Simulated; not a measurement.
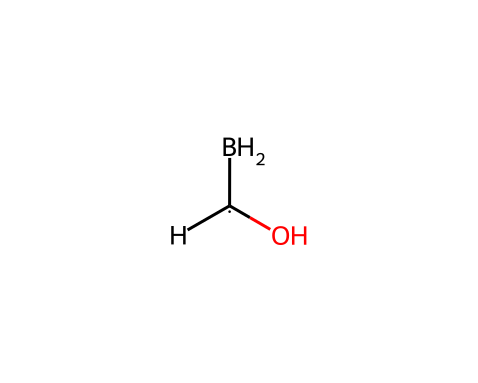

Source: calculation with the program.

2D structure. Charge 0, doublet.

**Give its SMILES.**

B[CH]O

**What is the molecular formula?**

CH4BO.

**An optimisation with PBE0-D4/def2-TZVP gave a structure of which point group?**

Cs.

The PBE0-D4/def2-TZVP relaxation behind this (7 atoms in its input) took 14 s of wall time on 2 threads of Intel Xeon Platinum 8175M. The host was shared, and the program was a development build.
